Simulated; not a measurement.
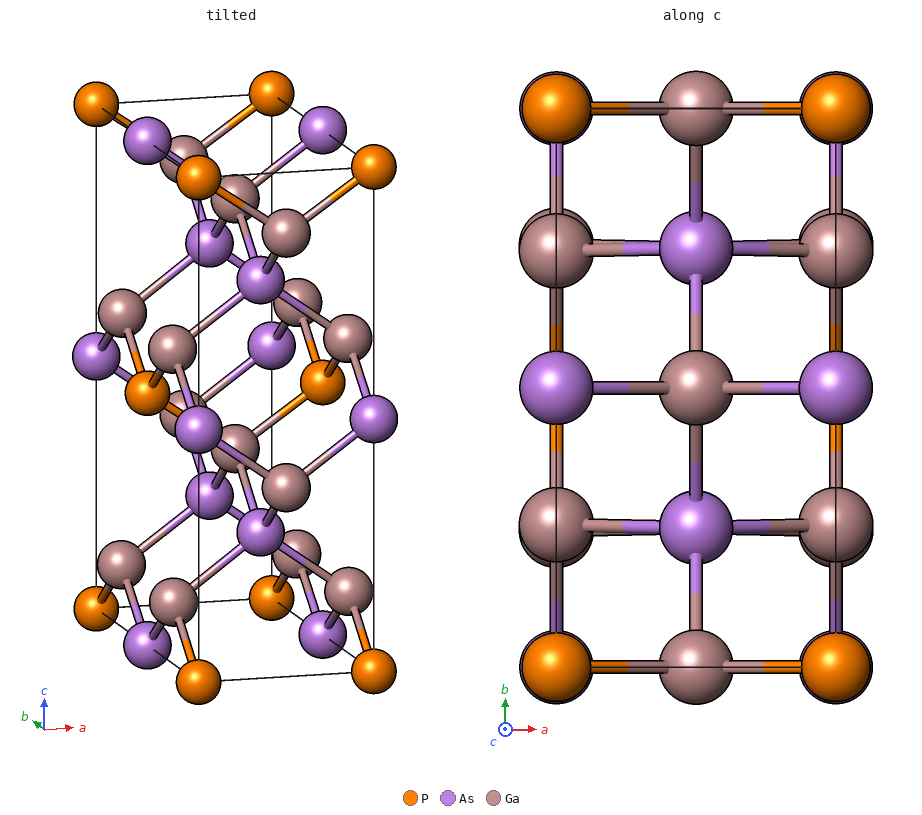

View slightly off an axis and along the c axis, drawn as a ball-and-stick model. One conventional unit cell is framed, with atoms on its boundary repeated.

Ga4As3P, space group Amm2 (No. 38), a = 3.970 Å, b = 7.938 Å, c = 11.216 Å, α = 90.00°, β = 90.00°, γ = 90.00°. The initial geometry was a structure type filled with these elements by a generator (whether the compound takes this form wasn't checked). Earlier steps of the study may have refined or changed the cell and positions. A calculation with the program used it as input.

This one geometry was computed with an electronic-structure code (DFT, plane waves, PAW) at five levels of theory: PBE0, HSE06, PBE with spin-orbit coupling, PBE and r2SCAN. It was relaxed beforehand with r2SCAN.

Which level gives the highest pressure at this volume, and what does that say about its equilibrium volume?

Highest: PBE with spin-orbit coupling (2.7 GPa) and PBE (2.7 GPa), which points to the largest equilibrium volume. Lowest, with the smallest volume: PBE0 (0.4 GPa) and r2SCAN (0.0 GPa). Levels within 0.5 GPa of each other can't be told apart.

How does the band gap change with the level of theory?

PBE with spin-orbit coupling: a gap of 0.65 eV, direct; PBE: a gap of 0.74 eV, direct; r2SCAN: a gap of 1.23 eV, direct; HSE06: a gap of 1.66 eV, direct; PBE0: a gap of 2.31 eV, direct.

Collect the results in a table.

| level | cutoff (eV) | k-mesh of the run's cell | gap (eV) | pressure (GPa) |
| --- | --- | --- | --- | --- |
| PBE0 | 420 | 4×2×2 | 2.31 | 0.4 |
| HSE06 | 420 | 4×2×2 | 1.66 | 0.6 |
| PBE with spin-orbit coupling | 420 | 6×4×4 | 0.65 | 2.7 |
| PBE | 420 | 6×4×4 | 0.74 | 2.7 |
| r2SCAN | 500 | 6×4×4 | 1.23 | 0.0 |

Gaps are taken on the k-mesh, the band path or extra points of each run.

Run times: 5 timed runs behind this (inputs of 8 atoms) took 23 s to 2.1 min of wall time each (median 95 s), on 4 threads of Arm Neoverse V1. For example: r2SCAN single point, 23 s; PBE band structure, 28 s; PBE0 single point, 1.9 min; HSE06 single point, 2.1 min. Launch command: `dft run input.yaml --threads 4 --pin off --max-ram 6451MiB --backend cpu --events-out ev --progress --plain --runs-dir out`. The times give a sense of scale, and aren't a controlled comparison. The hosts were shared, and the program was a development build.
